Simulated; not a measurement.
The calculation's input:

```
crystal:
  periodic: [false, false, false]
  atoms:
    - {symbol: Si, position_ang: [-1.121051, -0.715478, 0.311148]}
    - {symbol: Br, position_ang: [-1.378008, -2.169417, -1.338569]}
    - {symbol: H, position_ang: [-2.460461, -0.522159, 0.909440]}
    - {symbol: H, position_ang: [-0.128211, -1.229715, 1.270036]}
    - {symbol: O, position_ang: [-0.509322, 0.706456, -0.246574]}
    - {symbol: H, position_ang: [2.681658, 1.210199, 0.558435]}
    - {symbol: O, position_ang: [2.432239, 0.727143, -0.231483]}
    - {symbol: H, position_ang: [-0.991732, 1.165535, -0.937565]}
    - {symbol: H, position_ang: [1.474789, 0.827534, -0.294969]}
basis:
  gaussian: {orbitals: def2-TZVPP}
hamiltonian: {xc: pbe0, dispersion: d4}
output: {orbitals: {seedname: orbitals}}
```

Run with:

```sh
dft run in.yaml --threads 4 --pin off --events-out ev --progress --plain --max-ram 9574MiB
```

The reactant side of a reaction path; geometry: PBE0-D4/def2-TZVP.

These are results of RKS PBE0-D4/def2-TZVPP, not measurements.

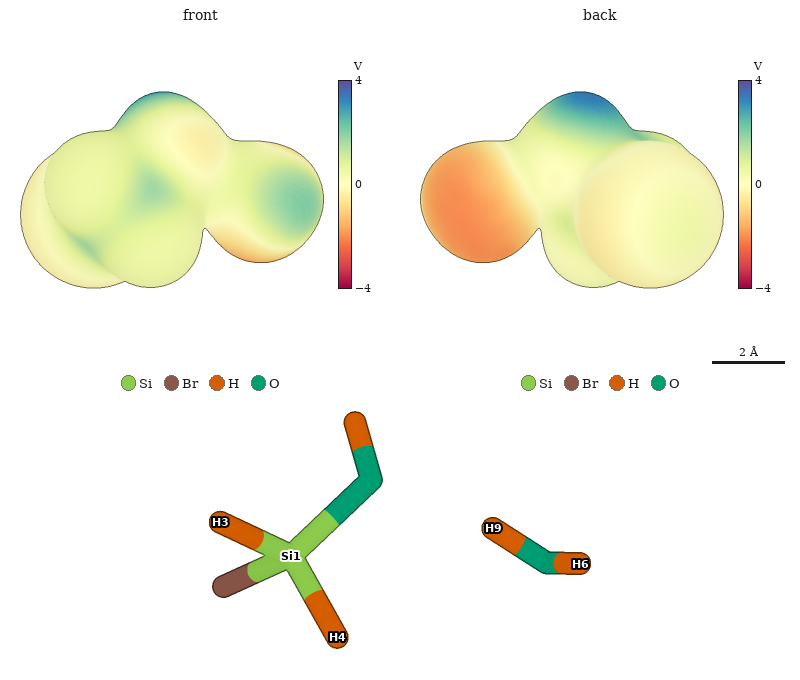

BrH₃OSi···H₂O. The molecular electrostatic potential painted on the density surface at 0.002 e/bohr³, seen from the front and from behind; the colour scale runs from red (negative) to blue (positive). The bare structure is drawn below in the same view.

Q: Where is the surface potential most negative and most positive?

A: The most negative region (about −2.0 V) lies over O7, the most positive (about +3.2 V) over H8. Br2 shows a σ-hole: about +0.4 V at the tip opposite its bond, against about −0.2 V on its flanks. O7 is a likely acceptor of a hydrogen bond.

A run of the PBE0-D4/def2-TZVPP calculation behind this (9 atoms in its input) took 2.6 s of wall time on 4 threads of Arm Neoverse V2. The host was shared with other jobs. The program was a development build.
